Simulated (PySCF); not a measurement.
**CH3N (methanimine) at M06-2X/STO-6G**

Aim: the energy change on altering one bond length of CH3N (methanimine) at M06-2X/STO-6G, from 2 runs. Input form: a Python script.

Program for the calculation: PySCF 2.14.0.

8 further runs of the same task are left out: 8 set aside as unsound or not needed.

## (1) The system as given

CH3N: 5 atoms, total charge 0, spin state singlet. As SMILES, `C=N`. The coordinates come from a PBE0-D4/def2-TZVP relaxation.

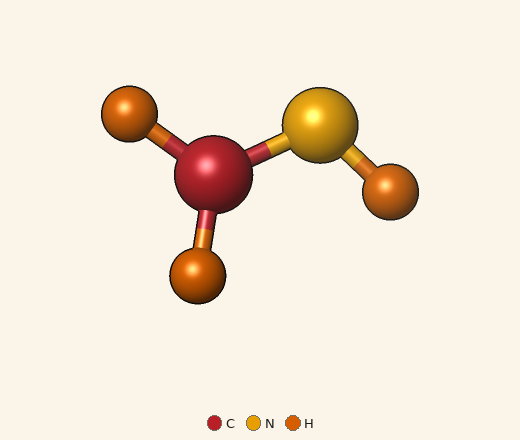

The structure, seen from a chosen angle (carbon red, nitrogen amber, hydrogen orange).

## (2) The energy at M06-2X/STO-6G

The input, geometry.xyz:

```xyz
5
CH3N
C     -0.037200    -0.386500     0.038000
N      0.623200     0.654300    -0.225900
H     -1.090200    -0.400600     0.342700
H      0.457500    -1.356900    -0.036200
H      0.046700     1.489800    -0.118600
```

The input, job.py:

```python
# C=N
from pyscf import gto, dft

molecule = gto.M(
    atom='geometry.xyz',
    basis='sto-6g',
    verbose=3,
    max_memory=1860,
)

calc0 = dft.RKS(molecule)
calc0.xc = 'm06-2x'
calc0.grids.level = 5
calc0.conv_tol = 1e-10
calc0.kernel()
if not calc0.converged:
    calc0 = calc0.newton().run(calc0.mo_coeff, calc0.mo_occ)

e_tot = calc0.e_tot
print('E = %.10f Eh' % e_tot)
```

On the command line:

```
$ OMP_NUM_THREADS=1 python job.py
```

What it wrote:

```text
converged SCF energy = -94.268721420343
E = -94.2687214203 Eh
```

Run time: 2.5 s. Hardware: 1 thread of Arm Neoverse V2, shared host; peak memory 0.18 GiB.

## (3) The distorted shape, same level

The input, job.py:

```python
from pyscf import gto, dft

mol = gto.Mole()
mol.atom = [
    ('C', (0.423974, -1.054863, -0.047835)),
    ('N', (1.084374, -0.014063, -0.311735)),
    ('H', (-0.629026, -1.068963, 0.256865)),
    ('H', (0.918674, -2.025263, -0.122035)),
    ('H', (0.046700, 1.489800, -0.118600)),
]
mol.basis = 'sto-6g'
mol.max_memory = 1860
mol.verbose = 3
mol.charge = 0
mol.build()

myscf = dft.RKS(mol, xc='m06-2x')
myscf.grids.level = 5
myscf.conv_tol = 1e-10
myscf.kernel()
if not myscf.converged:
    myscf = myscf.newton().run(myscf.mo_coeff, myscf.mo_occ)

e_tot = myscf.e_tot
print(f'total energy: {e_tot:.8f} hartree')
```

On the command line:

```
$ OMP_NUM_THREADS=1 python job.py
```

What it wrote:

```text
converged SCF energy = -94.1186175739418
total energy: -94.11861757 hartree
```

Run time: 2.6 s. Hardware: 1 thread of Arm Neoverse V2, shared host; peak memory 0.18 GiB.

## (4) Outcome

At M06-2X/STO-6G:

| quantity | value |
| --- | --- |
| first shape: total energy | -94.26872 Eh |
| first shape: dipole moment | 1.82 D |
| first shape: HOMO energy | -6.96 eV |
| first shape: LUMO energy | 3.95 eV |
| first shape: HOMO–LUMO gap | 10.91 eV |
| distorted shape: total energy | -94.11862 Eh |
| distorted shape: dipole moment | 1.73 D |
| distorted shape: HOMO energy | -6.27 eV |
| distorted shape: LUMO energy | 1.57 eV |
| distorted shape: HOMO–LUMO gap | 7.84 eV |
| energy change with the N2–H5 bond stretched from 1.021 to 1.837 Å | 4.085 eV |

In words: With the N2–H5 bond stretched from 1.021 to 1.837 Å the energy rises by 4.08 eV (394 kJ/mol). The first shape isn't relaxed at this level, so the change isn't measured from a minimum. A restricted reference can't describe the breaking bond well at this length. The minimal basis adds a large error of its own. Mulliken charges (first shape) run from -0.31 on N2 to +0.18 on H5. Mulliken charges (distorted shape) run from -0.16 on N2 to +0.11 on H4.
